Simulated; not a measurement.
**CH₉BN₂: molecular dynamics (part 1 of 3)**

CH₉BN₂, computed with RKS B3LYP/def2-SVP.

It belongs to a series of runs on one base structure; here: dynamics from the highest image of the converged band. Figures and captions count atoms from 1; the log counts them from 0 in places.

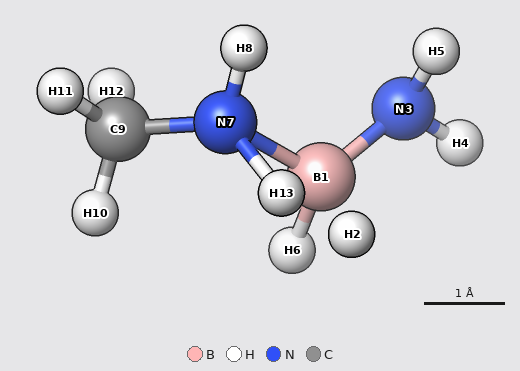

*The input geometry (ball-and-stick view, seen at a tilt; atoms are numbered from 1 in the order of the input).*

Bond lengths as drawn: B–H 1.21 Å, B–N 1.45 to 1.58 Å, C–H 1.10 to 1.11 Å, C–N 1.46 Å and H–N 1.01 to 1.32 Å.

### Input file
```yaml
crystal:
  periodic: [false, false, false]
  atoms:
    - { symbol: B, position_ang: [0.241616, 0.426168, -0.204746] }
    - { symbol: H, position_ang: [-0.338822, -0.275892, 0.972215] }
    - { symbol: "N", position_ang: [1.571267, -0.019152, -0.562307] }
    - { symbol: H, position_ang: [1.644142, -0.851479, -1.138006] }
    - { symbol: H, position_ang: [2.320115, -0.000435, 0.123176] }
    - { symbol: H, position_ang: [-0.641728, 0.259809, -1.017849] }
    - { symbol: "N", position_ang: [0.107363, 1.815715, 0.544935] }
    - { symbol: H, position_ang: [0.977646, 2.098013, 0.995321] }
    - { symbol: C, position_ang: [-0.586557, 2.929422, -0.091268] }
    - { symbol: H, position_ang: [-1.615886, 2.629527, -0.337749] }
    - { symbol: H, position_ang: [-0.642573, 3.799775, 0.58208] }
    - { symbol: H, position_ang: [-0.097252, 3.24526, -1.031152] }
    - { symbol: H, position_ang: [-0.37393, 0.750068, 1.15675] }
basis:
  gaussian: { orbitals: def2-SVP }
hamiltonian:
  xc: b3lyp
md:
  timestep: 0.5
  n_steps: 200
  ensemble: nve
  temperature: 100.0
  initial_velocities: maxwell_boltzmann
  seed: 11251
```

Machine: 2 threads of Arm Neoverse N1, 24 GiB of memory available, shared host.

Run as:
```bash
dft run input.yaml --threads 2 --pin off --max-ram 3072MiB --backend cpu --events-out ev --progress --plain --runs-dir out
```

### The program's output
```
Engine: dft, aarch64-unknown-linux-gnu
Functional definition: B3LYP
  parameter a0 = 0.2
  parameter ax = 0.72
  parameter ac = 0.81
  exchange = (1 - a0 - ax)*slater_x + ax*b88_x + a0*exact_x
  correlation = (1 - ac)*vwn_rpa_c + ac*lyp_c
1151 factors; integrals over basis functions are off by at most 3.0e-4 eV
mean field evaluation 1: about -4825.8588 eV, gradient 6.8e1 eV
mean field evaluation 2: about -4813.1761 eV, gradient 9.9e1 eV
mean field evaluation 4: about -4835.9949 eV, gradient 3.7e0 eV
mean field evaluation 8: about -4836.0611 eV, gradient 6.6e-2 eV
mean field evaluation 16: about -4836.0611 eV, gradient 6.3e-6 eV
mean field -4836.06114288 eV, -177.7219690007 hartree, gradient 6.3e-6 eV, S^2 0.000000; 0 other end points of the search recorded, 0 dependent functions left out
the calculation of the forces begins
reference -4836.06139917 eV, -177.7219784193 hartree; 17, 17 occupied and 84, 84 virtual orbitals, 1151 factors
md step     0: t =     0.00 fs  T =   100.0 K  F+E_penalty+E_count = -4836.06114288 eV  E_kin = 0.142186 eV  conserved = -4835.91895688 eV  (25 SCF iters)
these checks for a lower state are left out or cut short: starts, cluster_reference, orbital_swaps, neighbouring_geometries, increment
1151 factors; integrals over basis functions are off by at most 3.1e-4 eV
mean field -4836.05743065 eV, -177.7218325788 hartree, gradient 1.2e-5 eV, S^2 0.000000; 0 other end points of the search recorded, 0 dependent functions left out
the calculation of the forces begins
reference -4836.05768666 eV, -177.7218419873 hartree; 17, 17 occupied and 84, 84 virtual orbitals, 1151 factors
md step     1: t =     0.50 fs  T =    97.4 K  F+E_penalty+E_count = -4836.05743065 eV  E_kin = 0.138557 eV  conserved = -4835.91887362 eV  (30 SCF iters)
[... from here on the SCF iterations and repeated set-up lines of each step are left out, up to the last step ...]
md step     2: t =     1.00 fs  T =    90.5 K  F+E_penalty+E_count = -4836.04738039 eV  E_kin = 0.128690 eV  conserved = -4835.91869035 eV  (30 SCF iters)
md step     3: t =     1.50 fs  T =    81.1 K  F+E_penalty+E_count = -4836.03382259 eV  E_kin = 0.115349 eV  conserved = -4835.91847406 eV  (23 SCF iters)
md step     4: t =     2.00 fs  T =    71.6 K  F+E_penalty+E_count = -4836.02014243 eV  E_kin = 0.101853 eV  conserved = -4835.91828956 eV  (23 SCF iters)
md step     5: t =     2.50 fs  T =    64.0 K  F+E_penalty+E_count = -4836.00924887 eV  E_kin = 0.091065 eV  conserved = -4835.91818380 eV  (23 SCF iters)
md step     6: t =     3.00 fs  T =    59.5 K  F+E_penalty+E_count = -4836.00281950 eV  E_kin = 0.084642 eV  conserved = -4835.91817780 eV  (23 SCF iters)
md step     7: t =     3.50 fs  T =    58.2 K  F+E_penalty+E_count = -4836.00095722 eV  E_kin = 0.082692 eV  conserved = -4835.91826477 eV  (24 SCF iters)
md step     8: t =     4.00 fs  T =    59.0 K  F+E_penalty+E_count = -4836.00230550 eV  E_kin = 0.083895 eV  conserved = -4835.91841005 eV  (23 SCF iters)
md step     9: t =     4.50 fs  T =    60.5 K  F+E_penalty+E_count = -4836.00461086 eV  E_kin = 0.086054 eV  conserved = -4835.91855660 eV  (24 SCF iters)
md step    10: t =     5.00 fs  T =    61.2 K  F+E_penalty+E_count = -4836.00563268 eV  E_kin = 0.086994 eV  conserved = -4835.91863884 eV  (30 SCF iters)
md step    11: t =     5.50 fs  T =    60.2 K  F+E_penalty+E_count = -4836.00416661 eV  E_kin = 0.085560 eV  conserved = -4835.91860678 eV  (30 SCF iters)
md step    12: t =     6.00 fs  T =    57.9 K  F+E_penalty+E_count = -4836.00079755 eV  E_kin = 0.082343 eV  conserved = -4835.91845454 eV  (30 SCF iters)
md step    13: t =     6.50 fs  T =    56.1 K  F+E_penalty+E_count = -4835.99795984 eV  E_kin = 0.079726 eV  conserved = -4835.91823395 eV  (29 SCF iters)
md step    14: t =     7.00 fs  T =    57.0 K  F+E_penalty+E_count = -4835.99912019 eV  E_kin = 0.081085 eV  conserved = -4835.91803533 eV  (28 SCF iters)
md step    15: t =     7.50 fs  T =    62.9 K  F+E_penalty+E_count = -4836.00739865 eV  E_kin = 0.089461 eV  conserved = -4835.91793736 eV  (29 SCF iters)
md step    16: t =     8.00 fs  T =    74.8 K  F+E_penalty+E_count = -4836.02438222 eV  E_kin = 0.106422 eV  conserved = -4835.91796003 eV  (29 SCF iters)
md step    17: t =     8.50 fs  T =    92.7 K  F+E_penalty+E_count = -4836.04982247 eV  E_kin = 0.131763 eV  conserved = -4835.91805982 eV  (29 SCF iters)
md step    18: t =     9.00 fs  T =   115.4 K  F+E_penalty+E_count = -4836.08230139 eV  E_kin = 0.164134 eV  conserved = -4835.91816759 eV  (25 SCF iters)
md step    19: t =     9.50 fs  T =   142.1 K  F+E_penalty+E_count = -4836.12031478 eV  E_kin = 0.202078 eV  conserved = -4835.91823660 eV  (28 SCF iters)
md step    20: t =    10.00 fs  T =   172.2 K  F+E_penalty+E_count = -4836.16305680 eV  E_kin = 0.244788 eV  conserved = -4835.91826850 eV  (29 SCF iters)
md step    21: t =    10.50 fs  T =   205.5 K  F+E_penalty+E_count = -4836.21050076 eV  E_kin = 0.292193 eV  conserved = -4835.91830796 eV  (28 SCF iters)
md step    22: t =    11.00 fs  T =   242.2 K  F+E_penalty+E_count = -4836.26283746 eV  E_kin = 0.344427 eV  conserved = -4835.91841063 eV  (28 SCF iters)
md step    23: t =    11.50 fs  T =   282.1 K  F+E_penalty+E_count = -4836.31973973 eV  E_kin = 0.401151 eV  conserved = -4835.91858876 eV  (28 SCF iters)
md step    24: t =    12.00 fs  T =   324.6 K  F+E_penalty+E_count = -4836.38022320 eV  E_kin = 0.461469 eV  conserved = -4835.91875436 eV  (28 SCF iters)
md step    25: t =    12.50 fs  T =   369.3 K  F+E_penalty+E_count = -4836.44384745 eV  E_kin = 0.525126 eV  conserved = -4835.91872142 eV  (29 SCF iters)
md step    26: t =    13.00 fs  T =   418.2 K  F+E_penalty+E_count = -4836.51305604 eV  E_kin = 0.594689 eV  conserved = -4835.91836675 eV  (29 SCF iters)
md step    27: t =    13.50 fs  T =   475.7 K  F+E_penalty+E_count = -4836.59430587 eV  E_kin = 0.676393 eV  conserved = -4835.91791256 eV  (28 SCF iters)
md step    28: t =    14.00 fs  T =   546.1 K  F+E_penalty+E_count = -4836.69439388 eV  E_kin = 0.776435 eV  conserved = -4835.91795898 eV  (29 SCF iters)
md step    29: t =    14.50 fs  T =   628.2 K  F+E_penalty+E_count = -4836.81219583 eV  E_kin = 0.893261 eV  conserved = -4835.91893473 eV  (29 SCF iters)
md step    30: t =    15.00 fs  T =   712.4 K  F+E_penalty+E_count = -4836.93342608 eV  E_kin = 1.012926 eV  conserved = -4835.92049968 eV  (28 SCF iters)
md step    31: t =    15.50 fs  T =   783.6 K  F+E_penalty+E_count = -4837.03591344 eV  E_kin = 1.114120 eV  conserved = -4835.92179308 eV  (29 SCF iters)
md step    32: t =    16.00 fs  T =   829.5 K  F+E_penalty+E_count = -4837.10173208 eV  E_kin = 1.179492 eV  conserved = -4835.92224045 eV  (27 SCF iters)
md step    33: t =    16.50 fs  T =   846.4 K  F+E_penalty+E_count = -4837.12535141 eV  E_kin = 1.203455 eV  conserved = -4835.92189618 eV  (28 SCF iters)
md step    34: t =    17.00 fs  T =   838.2 K  F+E_penalty+E_count = -4837.11297890 eV  E_kin = 1.191831 eV  conserved = -4835.92114748 eV  (28 SCF iters)
md step    35: t =    17.50 fs  T =   813.5 K  F+E_penalty+E_count = -4837.07697207 eV  E_kin = 1.156639 eV  conserved = -4835.92033321 eV  (28 SCF iters)
md step    36: t =    18.00 fs  T =   781.4 K  F+E_penalty+E_count = -4837.03070083 eV  E_kin = 1.111079 eV  conserved = -4835.91962213 eV  (27 SCF iters)
md step    37: t =    18.50 fs  T =   750.3 K  F+E_penalty+E_count = -4836.98582692 eV  E_kin = 1.066752 eV  conserved = -4835.91907484 eV  (29 SCF iters)
md step    38: t =    19.00 fs  T =   726.2 K  F+E_penalty+E_count = -4836.95123158 eV  E_kin = 1.032502 eV  conserved = -4835.91872925 eV  (28 SCF iters)
md step    39: t =    19.50 fs  T =   713.0 K  F+E_penalty+E_count = -4836.93239570 eV  E_kin = 1.013773 eV  conserved = -4835.91862235 eV  (29 SCF iters)
md step    40: t =    20.00 fs  T =   711.8 K  F+E_penalty+E_count = -4836.93084838 eV  E_kin = 1.012073 eV  conserved = -4835.91877517 eV  (29 SCF iters)
md step    41: t =    20.50 fs  T =   720.7 K  F+E_penalty+E_count = -4836.94385516 eV  E_kin = 1.024671 eV  conserved = -4835.91918444 eV  (29 SCF iters)
md step    42: t =    21.00 fs  T =   734.7 K  F+E_penalty+E_count = -4836.96451973 eV  E_kin = 1.044703 eV  conserved = -4835.91981624 eV  (29 SCF iters)
md step    43: t =    21.50 fs  T =   746.8 K  F+E_penalty+E_count = -4836.98241172 eV  E_kin = 1.061820 eV  conserved = -4835.92059146 eV  (29 SCF iters)
md step    44: t =    22.00 fs  T =   748.1 K  F+E_penalty+E_count = -4836.98500081 eV  E_kin = 1.063663 eV  conserved = -4835.92133761 eV  (28 SCF iters)
md step    45: t =    22.50 fs  T =   730.6 K  F+E_penalty+E_count = -4836.96058782 eV  E_kin = 1.038850 eV  conserved = -4835.92173736 eV  (29 SCF iters)
md step    46: t =    23.00 fs  T =   690.6 K  F+E_penalty+E_count = -4836.90334571 eV  E_kin = 0.981970 eV  conserved = -4835.92137605 eV  (28 SCF iters)
md step    47: t =    23.50 fs  T =   632.6 K  F+E_penalty+E_count = -4836.81946298 eV  E_kin = 0.899439 eV  conserved = -4835.92002424 eV  (29 SCF iters)
md step    48: t =    24.00 fs  T =   571.0 K  F+E_penalty+E_count = -4836.73000124 eV  E_kin = 0.811916 eV  conserved = -4835.91808484 eV  (28 SCF iters)
md step    49: t =    24.50 fs  T =   525.8 K  F+E_penalty+E_count = -4836.66427833 eV  E_kin = 0.747631 eV  conserved = -4835.91664715 eV  (29 SCF iters)
md step    50: t =    25.00 fs  T =   511.4 K  F+E_penalty+E_count = -4836.64374757 eV  E_kin = 0.727091 eV  conserved = -4835.91665611 eV  (28 SCF iters)
md step    51: t =    25.50 fs  T =   527.7 K  F+E_penalty+E_count = -4836.66834249 eV  E_kin = 0.750373 eV  conserved = -4835.91796904 eV  (28 SCF iters)
md step    52: t =    26.00 fs  T =   561.7 K  F+E_penalty+E_count = -4836.71825583 eV  E_kin = 0.798677 eV  conserved = -4835.91957925 eV  (29 SCF iters)
md step    53: t =    26.50 fs  T =   596.2 K  F+E_penalty+E_count = -4836.76836289 eV  E_kin = 0.847734 eV  conserved = -4835.92062927 eV  (29 SCF iters)
md step    54: t =    27.00 fs  T =   619.2 K  F+E_penalty+E_count = -4836.80133053 eV  E_kin = 0.880425 eV  conserved = -4835.92090560 eV  (29 SCF iters)
md step    55: t =    27.50 fs  T =   626.7 K  F+E_penalty+E_count = -4836.81167355 eV  E_kin = 0.891055 eV  conserved = -4835.92061831 eV  (26 SCF iters)
md step    56: t =    28.00 fs  T =   621.1 K  F+E_penalty+E_count = -4836.80312593 eV  E_kin = 0.883064 eV  conserved = -4835.92006220 eV  (29 SCF iters)
md step    57: t =    28.50 fs  T =   608.2 K  F+E_penalty+E_count = -4836.78419170 eV  E_kin = 0.864725 eV  conserved = -4835.91946650 eV  (28 SCF iters)
md step    58: t =    29.00 fs  T =   594.6 K  F+E_penalty+E_count = -4836.76440700 eV  E_kin = 0.845428 eV  conserved = -4835.91897939 eV  (29 SCF iters)
md step    59: t =    29.50 fs  T =   585.9 K  F+E_penalty+E_count = -4836.75179583 eV  E_kin = 0.833110 eV  conserved = -4835.91868604 eV  (29 SCF iters)
md step    60: t =    30.00 fs  T =   585.7 K  F+E_penalty+E_count = -4836.75135117 eV  E_kin = 0.832729 eV  conserved = -4835.91862251 eV  (29 SCF iters)
md step    61: t =    30.50 fs  T =   594.7 K  F+E_penalty+E_count = -4836.76433496 eV  E_kin = 0.845545 eV  conserved = -4835.91879017 eV  (28 SCF iters)
md step    62: t =    31.00 fs  T =   611.2 K  F+E_penalty+E_count = -4836.78819733 eV  E_kin = 0.869033 eV  conserved = -4835.91916476 eV  (29 SCF iters)
md step    63: t =    31.50 fs  T =   631.1 K  F+E_penalty+E_count = -4836.81698268 eV  E_kin = 0.897294 eV  conserved = -4835.91968890 eV  (29 SCF iters)
md step    64: t =    32.00 fs  T =   648.5 K  F+E_penalty+E_count = -4836.84234226 eV  E_kin = 0.922105 eV  conserved = -4835.92023761 eV  (29 SCF iters)
md step    65: t =    32.50 fs  T =   657.6 K  F+E_penalty+E_count = -4836.85563241 eV  E_kin = 0.935050 eV  conserved = -4835.92058275 eV  (29 SCF iters)
md step    66: t =    33.00 fs  T =   654.8 K  F+E_penalty+E_count = -4836.85147253 eV  E_kin = 0.931024 eV  conserved = -4835.92044865 eV  (29 SCF iters)
md step    67: t =    33.50 fs  T =   641.4 K  F+E_penalty+E_count = -4836.83174490 eV  E_kin = 0.912008 eV  conserved = -4835.91973712 eV  (29 SCF iters)
md step    68: t =    34.00 fs  T =   624.5 K  F+E_penalty+E_count = -4836.80673543 eV  E_kin = 0.887954 eV  conserved = -4835.91878105 eV  (28 SCF iters)
md step    69: t =    34.50 fs  T =   613.2 K  F+E_penalty+E_count = -4836.79009031 eV  E_kin = 0.871862 eV  conserved = -4835.91822833 eV  (29 SCF iters)
md step    70: t =    35.00 fs  T =   612.6 K  F+E_penalty+E_count = -4836.78956503 eV  E_kin = 0.871102 eV  conserved = -4835.91846272 eV  (29 SCF iters)
md step    71: t =    35.50 fs  T =   620.6 K  F+E_penalty+E_count = -4836.80157905 eV  E_kin = 0.882355 eV  conserved = -4835.91922362 eV  (29 SCF iters)
md step    72: t =    36.00 fs  T =   629.3 K  F+E_penalty+E_count = -4836.81472397 eV  E_kin = 0.894781 eV  conserved = -4835.91994268 eV  (29 SCF iters)
md step    73: t =    36.50 fs  T =   631.3 K  F+E_penalty+E_count = -4836.81786219 eV  E_kin = 0.897589 eV  conserved = -4835.92027315 eV  (25 SCF iters)
md step    74: t =    37.00 fs  T =   622.6 K  F+E_penalty+E_count = -4836.80550205 eV  E_kin = 0.885308 eV  conserved = -4835.92019431 eV  (29 SCF iters)
md step    75: t =    37.50 fs  T =   603.9 K  F+E_penalty+E_count = -4836.77853011 eV  E_kin = 0.858708 eV  conserved = -4835.91982222 eV  (29 SCF iters)
md step    76: t =    38.00 fs  T =   579.1 K  F+E_penalty+E_count = -4836.74262641 eV  E_kin = 0.823342 eV  conserved = -4835.91928393 eV  (29 SCF iters)
md step    77: t =    38.50 fs  T =   553.9 K  F+E_penalty+E_count = -4836.70623759 eV  E_kin = 0.787528 eV  conserved = -4835.91870989 eV  (29 SCF iters)
md step    78: t =    39.00 fs  T =   534.6 K  F+E_penalty+E_count = -4836.67842626 eV  E_kin = 0.760184 eV  conserved = -4835.91824251 eV  (29 SCF iters)
md step    79: t =    39.50 fs  T =   526.5 K  F+E_penalty+E_count = -4836.66656659 eV  E_kin = 0.748548 eV  conserved = -4835.91801896 eV  (29 SCF iters)
md step    80: t =    40.00 fs  T =   531.7 K  F+E_penalty+E_count = -4836.67417703 eV  E_kin = 0.756038 eV  conserved = -4835.91813871 eV  (29 SCF iters)
md step    81: t =    40.50 fs  T =   549.1 K  F+E_penalty+E_count = -4836.69941789 eV  E_kin = 0.780794 eV  conserved = -4835.91862402 eV  (29 SCF iters)
md step    82: t =    41.00 fs  T =   573.5 K  F+E_penalty+E_count = -4836.73487600 eV  E_kin = 0.815500 eV  conserved = -4835.91937628 eV  (29 SCF iters)
md step    83: t =    41.50 fs  T =   597.2 K  F+E_penalty+E_count = -4836.76928740 eV  E_kin = 0.849145 eV  conserved = -4835.92014274 eV  (29 SCF iters)
md step    84: t =    42.00 fs  T =   612.6 K  F+E_penalty+E_count = -4836.79156923 eV  E_kin = 0.871012 eV  conserved = -4835.92055678 eV  (29 SCF iters)
md step    85: t =    42.50 fs  T =   616.1 K  F+E_penalty+E_count = -4836.79631136 eV  E_kin = 0.875970 eV  conserved = -4835.92034087 eV  (29 SCF iters)
md step    86: t =    43.00 fs  T =   610.4 K  F+E_penalty+E_count = -4836.78756536 eV  E_kin = 0.867944 eV  conserved = -4835.91962151 eV  (29 SCF iters)
md step    87: t =    43.50 fs  T =   603.1 K  F+E_penalty+E_count = -4836.77656859 eV  E_kin = 0.857574 eV  conserved = -4835.91899426 eV  (29 SCF iters)
md step    88: t =    44.00 fs  T =   600.7 K  F+E_penalty+E_count = -4836.77304373 eV  E_kin = 0.854043 eV  conserved = -4835.91900024 eV  (29 SCF iters)
md step    89: t =    44.50 fs  T =   603.5 K  F+E_penalty+E_count = -4836.77760044 eV  E_kin = 0.858085 eV  conserved = -4835.91951567 eV  (29 SCF iters)
md step    90: t =    45.00 fs  T =   607.3 K  F+E_penalty+E_count = -4836.78337578 eV  E_kin = 0.863427 eV  conserved = -4835.91994926 eV  (29 SCF iters)
md step    91: t =    45.50 fs  T =   607.8 K  F+E_penalty+E_count = -4836.78416199 eV  E_kin = 0.864178 eV  conserved = -4835.91998418 eV  (27 SCF iters)
md step    92: t =    46.00 fs  T =   604.3 K  F+E_penalty+E_count = -4836.77905345 eV  E_kin = 0.859249 eV  conserved = -4835.91980419 eV  (29 SCF iters)
md step    93: t =    46.50 fs  T =   598.2 K  F+E_penalty+E_count = -4836.77024381 eV  E_kin = 0.850557 eV  conserved = -4835.91968653 eV  (29 SCF iters)
md step    94: t =    47.00 fs  T =   590.5 K  F+E_penalty+E_count = -4836.75924175 eV  E_kin = 0.839572 eV  conserved = -4835.91966972 eV  (29 SCF iters)
md step    95: t =    47.50 fs  T =   581.3 K  F+E_penalty+E_count = -4836.74620624 eV  E_kin = 0.826584 eV  conserved = -4835.91962211 eV  (29 SCF iters)
md step    96: t =    48.00 fs  T =   571.3 K  F+E_penalty+E_count = -4836.73172458 eV  E_kin = 0.812271 eV  conserved = -4835.91945311 eV  (29 SCF iters)
md step    97: t =    48.50 fs  T =   561.9 K  F+E_penalty+E_count = -4836.71811641 eV  E_kin = 0.798914 eV  conserved = -4835.91920268 eV  (29 SCF iters)
md step    98: t =    49.00 fs  T =   555.5 K  F+E_penalty+E_count = -4836.70887459 eV  E_kin = 0.789877 eV  conserved = -4835.91899779 eV  (29 SCF iters)
md step    99: t =    49.50 fs  T =   554.1 K  F+E_penalty+E_count = -4836.70679355 eV  E_kin = 0.787824 eV  conserved = -4835.91897004 eV  (29 SCF iters)
md step   100: t =    50.00 fs  T =   557.6 K  F+E_penalty+E_count = -4836.71202883 eV  E_kin = 0.792845 eV  conserved = -4835.91918349 eV  (29 SCF iters)
md step   101: t =    50.50 fs  T =   563.8 K  F+E_penalty+E_count = -4836.72123489 eV  E_kin = 0.801659 eV  conserved = -4835.91957625 eV  (30 SCF iters)
md step   102: t =    51.00 fs  T =   568.8 K  F+E_penalty+E_count = -4836.72866070 eV  E_kin = 0.808726 eV  conserved = -4835.91993438 eV  (29 SCF iters)
md step   103: t =    51.50 fs  T =   569.3 K  F+E_penalty+E_count = -4836.72947464 eV  E_kin = 0.809512 eV  conserved = -4835.91996264 eV  (29 SCF iters)
md step   104: t =    52.00 fs  T =   565.8 K  F+E_penalty+E_count = -4836.72404173 eV  E_kin = 0.804527 eV  conserved = -4835.91951481 eV  (29 SCF iters)
md step   105: t =    52.50 fs  T =   563.2 K  F+E_penalty+E_count = -4836.71968353 eV  E_kin = 0.800831 eV  conserved = -4835.91885228 eV  (29 SCF iters)
```

The B3LYP/def2-SVP dynamics run behind this (13 atoms in its input) took 12 min of wall time on 2 threads of Arm Neoverse N1. The machine was shared, and the program was a development build.
